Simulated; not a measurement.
**Single-point calculation, with input and output: HgTe**

System: HgTe (2 atoms in the cell).
Method: DFT PBE, scalar-relativistic, plane waves, PAW, no spin polarisation.

It belongs to a series of runs on one base structure; here: volume 36.734 Å³/atom. Figures and captions count atoms from 1; the log counts them from 0 in places.

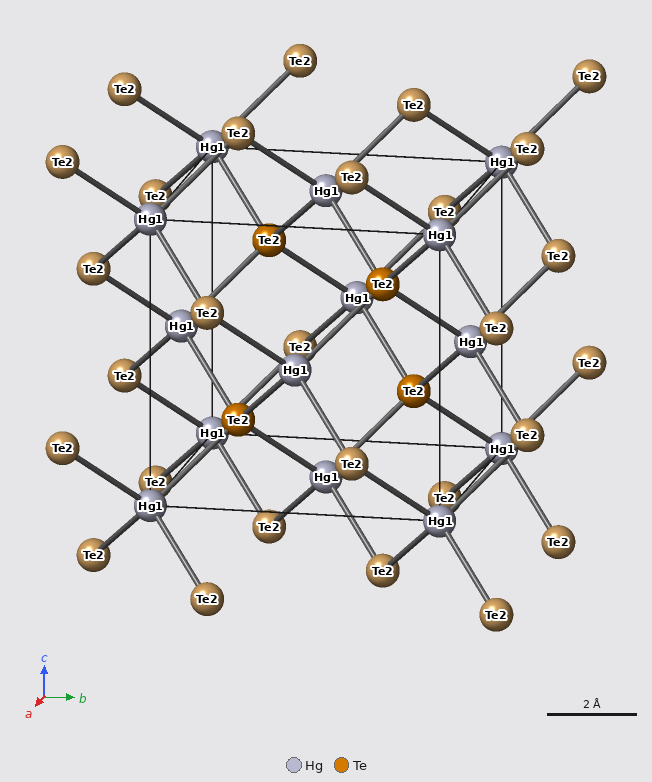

Figure 1. The structure (ball-and-stick view of the cell 4 times as large as that of the calculation, set on its symmetry axes, seen slightly off an axis; neighbours outside the cell are drawn fainter; atoms are numbered from 1 in the order of the input). Near neighbours in the crystal (not all of them lie inside the picture): Hg has 4 Te at 2.88 Å; Te has 4 Hg at 2.88 Å.

### Input file
```yaml
crystal:
  lattice:
    - [0.0, 3.3242171123, 3.3242171123]
    - [3.3242171123, 0.0, 3.3242171123]
    - [3.3242171123, 3.3242171123, 0.0]
  atoms:
    - { symbol: Hg, position: [0.0, 0.0, 0.0] }
    - { symbol: Te, position: [0.25, 0.25, 0.25] }
basis:
  ecutwfc: 420
  ecutrho_ratio: 4
kpoints:
  mp_grid: { grid: [10, 10, 10] }
hamiltonian:
  xc: pbe
scf:
  occupations: { method: gaussian, width: 0.05 }
output:
  forces: true
  stress: true
  eigenvalues: true
```

Run on 4 threads of Intel Xeon @ 2.70GHz, 189 GiB of memory available, shared host.

Launched with:
```bash
dft run input.yaml --threads 4 --pin off --max-ram 9216MiB --backend cpu --events-out ev --progress --plain --runs-dir out
```

### Output
```
Engine: dft, x86_64-unknown-linux-gnu
Pseudopotentials: kind: paw
Pseudopotential: Hg, paw, valence charge 20, recommended cutoff 420 eV (normal), Hg.paw
Pseudopotential: Te, paw, valence charge 16, recommended cutoff 420 eV (normal), Te.paw
Functional definition: PBE
  parameter kappa = 0.804
  parameter beta = 0.06672455060314922
  exchange = pbe_x(kappa = kappa, mu = beta*pi^2/3)
  correlation = pbe_c(beta = beta)
Crystal: 2 atoms, lattice volume = 73.468 Å³
Basis set: ecut = 420 eV, 1459 PW (Γ), exchange–correlation on 64×64×64 points (8 copies of the dense FFT grid, shifted against one another)
Bands: 22, of which v1, the nominal top of the filled ones, is band 18 counted from 1 (17 counted from 0)
Symmetry: 24 space group operations
Space group: F-43m (ITA 216), of the structure as read, at distance tolerance 4.2e-5 Å
k-points: 47 of 1000 (time reversal used)
Non-local potential: Hg, projectors of the file, l = 0: 3, l = 1: 2, l = 2: 2, l = 3: 1
Non-local potential: Te, projectors of the file, l = 0: 2, l = 1: 2, l = 2: 2, l = 3: 2
PAW form: soft (Blöchl's): semilocal exchange-correlation on the pseudo side does not see the compensation charge
PAW one-centre angular grid: Hg, 590 points (default); XC on 64 Gauss nodes
PAW one-centre angular grid: Te, 590 points (default); XC on 64 Gauss nodes
Initial density: superposition of atomic densities (neutral atoms: chi_scale 0, normalization atom), corrected by the library's trained network
Initial wavefunctions: pseudopotential atomic-orbital guess
Functional: x = pbe(κ = 0.804, μ = 0.2195149727645171), c = pbe(β = 0.06672455060314922)
SCF iter   1: F=—  HF=-20793.749031 eV  |F-HF|=—  |Δ(HF+E_count)|=         —  Δρ=1.20e-3  dr2=2.47e-3  ethr=1.77e-3  ⟨swp⟩=6.1  Hψ=4909  notcnv=0
preconditioner: auto → none  [insulator: Δε(μ)=0.439 eV  Ē_g=10.230 eV  σ=0.050 eV  W_gap=0.67  n_scr=14 (ndim 8)  ℏωp=18.4 eV  f_vac=0.205  D(μ)=0.06/eV (n_scr^D=0)  ε∞_Penn≈4.2]
SCF iter   2: F=—  HF=-20793.749039 eV  |F-HF|=—  |Δ(HF+E_count)|=   7.78e-6  Δρ=5.53e-4  dr2=2.69e-4  ethr=6.87e-6  ⟨swp⟩=2.4  Hψ=2091  notcnv=0
SCF iter   3: F=—  HF=-20793.749139 eV  |F-HF|=—  |Δ(HF+E_count)|=   1.00e-4  Δρ=2.08e-4  dr2=3.01e-5  ethr=7.47e-7  ⟨swp⟩=2.0  Hψ=1411  notcnv=0
SCF iter   4: F=—  HF=-20793.749233 eV  |F-HF|=—  |Δ(HF+E_count)|=   9.36e-5  Δρ=7.84e-5  dr2=4.74e-6  ethr=8.37e-8  ⟨swp⟩=2.0  Hψ=1451  notcnv=0
SCF iter   5: F=—  HF=-20793.749257 eV  |F-HF|=—  |Δ(HF+E_count)|=   2.38e-5  Δρ=1.55e-5  dr2=1.55e-7  ethr=1.32e-8  ⟨swp⟩=2.0  Hψ=1460  notcnv=0
SCF iter   6: F=-20793.749258 eV  HF=-20793.749258 eV  |F-HF|=2.63e-8  |Δ(HF+E_count)|=   1.46e-6  Δρ=2.27e-6  dr2=4.70e-9  ethr=2.78e-10  ⟨swp⟩=7.1  Hψ=4599  notcnv=0
SCF 1 converged in 6 iterations: F = -20793.749258 eV  dr2 = 4.70e-9
  greatest PAW one-centre occupation: 1.000 electrons in one spin orbital (limit 2), on the Hg atom at site 0 (counted from 0), in its partial waves of l = 0
SCF converged after 6 iterations
Free energy (F): -20793.749258 eV
Harris-Foulkes:  -20793.749258 eV  (|F-HF|=2.63e-8)
Internal energy: -20793.749178 eV  (E = F + TS)
E sigma→0 (E₀):  -20793.749218 eV
Entropy (-TS):   -0.000080 eV (-0.040 meV/atom)
Fermi energy:    7.447156 eV
--- Per-component energies (eV) ---
  E_band       = -806.616976
  E_kinetic    = 782.780515
  E_local      = -4985.220953  (includes V_loc(G=0)·N_el)
  E_nonlocal   = -237.680787
  E_hartree    = 2409.907461
  E_xc         = -343.874364
  E_vxc        = -365.281995  (∫ρ·V_xc dr)
  E_paw        = -14606.746365  (= ΣΔE_a)
  E_vpaw       = -821.031836  (= ΣTr[D̂ρ^β])
  E_aug_tail   = 0.000736  (compensation charges beyond the density's cutoff)
  E_ewald      = -3812.915421
  E_smearing   = -0.000080  (= −TS)
  E_closure    = -0.000000  (closes the sum)
  Σ components = -20793.749258   (vs F -20793.749258, Δ=0.00e0)
--- Forces (eV/Å), atoms counted from 1 ---
  atom   1  Hg     0.00000000     0.00000000     0.00000000
  atom   2  Te    -0.00000000     0.00000000    -0.00000000
  max |Σ_I F_I| component: 1.20e-16 eV/Å
--- Stress (GPa, compression-positive) ---
        0.036299       0.000000      -0.000000
       -0.000000       0.036299       0.000000
       -0.000000       0.000000       0.036299
  P = ⅓ Tr σ = 0.0363 GPa (0.363 kbar)
--- Band table (eV; the first three rows and the last of 47) ---
  k-point 0: bands = ["-107.1351", "-55.5913", "-55.5913", "-55.5913", "-29.0619", "-29.0619", "-29.0619", "-29.0570", "-29.0570", "-3.9872", "0.5376", "0.5376", "0.5376", "0.9712", "0.9712", "6.5193", "7.4315", "7.4315", "7.4315", "11.8174", "11.8174", "11.8174"]
  k-point 1: bands = ["-107.1351", "-55.5913", "-55.5913", "-55.5913", "-29.0619", "-29.0619", "-29.0619", "-29.0569", "-29.0569", "-3.9454", "0.5492", "0.5492", "0.5564", "0.9702", "0.9702", "5.8448", "7.3364", "7.3364", "7.8774", "11.6977", "11.9530", "11.9530"]
  k-point 2: bands = ["-107.1351", "-55.5913", "-55.5913", "-55.5913", "-29.0620", "-29.0619", "-29.0619", "-29.0569", "-29.0569", "-3.8329", "0.5782", "0.5782", "0.6266", "0.9695", "0.9695", "4.7910", "7.1084", "7.1084", "8.2199", "11.9309", "12.2491", "12.2491"]
  k-point 46: bands = ["-107.1351", "-55.5914", "-55.5914", "-55.5914", "-29.0622", "-29.0619", "-29.0616", "-29.0569", "-29.0567", "-3.3518", "0.7290", "0.7612", "0.9035", "0.9719", "1.4480", "2.4113", "5.2185", "5.2584", "10.2198", "11.6347", "13.2567", "13.8671"]
```

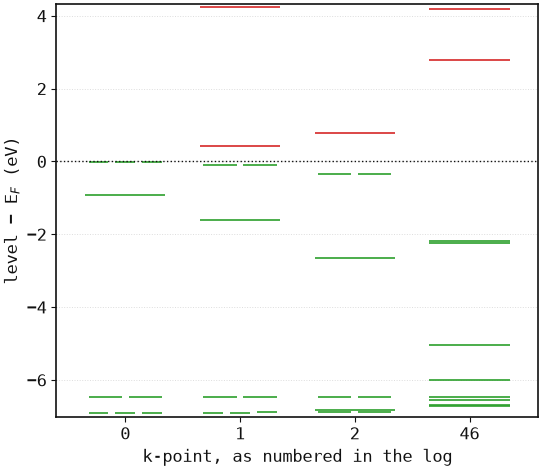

Figure 2. Kohn–Sham levels near the Fermi level (dotted) at the few k-points that the log prints; levels within 0.02 eV of each other stand side by side. The system is metallic on the full mesh.

### Results in brief

| quantity | value |
| --- | --- |
| outcome | converged |
| space group (tolerance 0.01 Å) | F-43m (216) |
| electrons treated | 36 |
| free energy | −20793.7493 eV |
| Fermi energy | 7.447 eV |
| gap on the k-point mesh | none (metallic) |
| pressure | 0.04 GPa |
| largest force (length of the vector) | under 0.001 eV/Å |
| wall time | 2.1 s (CPU time 6.6 s) |
| peak memory | 0.46 GiB |

Spin–orbit coupling is left out, which matters for Hg.
